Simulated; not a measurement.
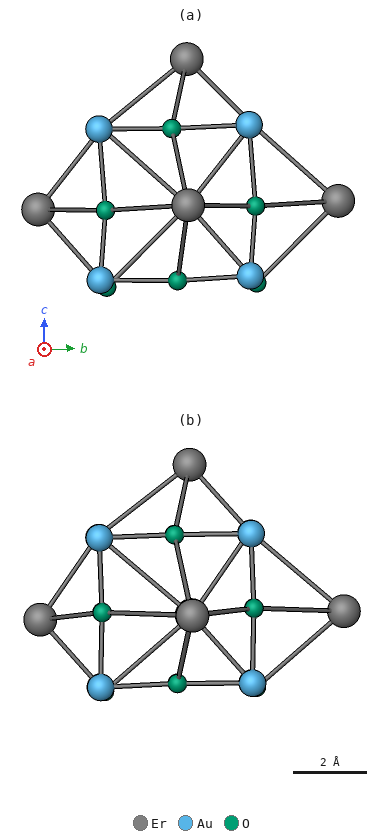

The structure of a crystal of ErAuO₃ (a generated structure, set up in P1) (coarse preliminary run) before (top) and after (bottom) a relaxation, at one scale.

The picture is a ball-and-stick view of the atoms within 4.2 Å of the atom that moves most (axes of the cell of the calculation, reduced to other axes), seen along the a axis. Lengths and directions refer to the drawn axes.

Theory: DFT PBE, scalar-relativistic, plane waves, PAW; 4f electrons in the core of a trivalent norm-conserving potential. (plane-wave cutoff 770 eV; k-point mesh 6 × 6 × 4; occupations gaussian; smearing width 0.2 eV; no spin polarisation; cell and atoms relaxed; force threshold 0.025 eV/Å; at most 60 steps)

Describe what moved and what it gained.

The run was cut off at its time limit before the relaxation converged, so the last structure is only a point on the way. An Er atom moves most relative to the cell: 0.20 Å along [2 3 −2]. Largest moves by element: Er 0.20 Å, O 0.19 Å, Au 0.12 Å. Cell: a 4.014 → 4.047 Å (+0.8 %), b 4.121 → 4.170 Å (+1.2 %), c 8.368 → 8.147 Å (−2.6 %), β 88.7° → 88.9°, γ 86.3° → 86.0°. Volume −0.7 %. Near-neighbour distances that change, for instance: Er–O 3.133 → 3.369 Å, Er–O 3.185 → 3.394 Å, Er–O 3.043 → 3.246 Å, Er–O 2.841 → 2.642 Å. Bond angles that change, for instance: Er–O–Er 172.7° → 164.4°, Er–O–Au 85.6° → 93.1°, Er–O–Er 95.8° → 88.7°. The space group stays P1 (No. 1). Over 1 geometry step the energy falls by 308 meV per atom. The largest force component goes from 9.8 to 2.7 eV/Å. The pressure goes from 10.87 to 4.46 GPa.

The PBE cell relaxation behind this (10 atoms in its input) was stopped at its time limit after 6.9 min of wall time on one thread of Arm Neoverse V1, with a peak memory of 1.2 GiB. The command was `dft run input.yaml --threads 1 --pin off --max-ram 2560MiB --backend cpu --events-out ev --progress --plain --runs-dir out`. The host was shared with other jobs. The program was a development build.
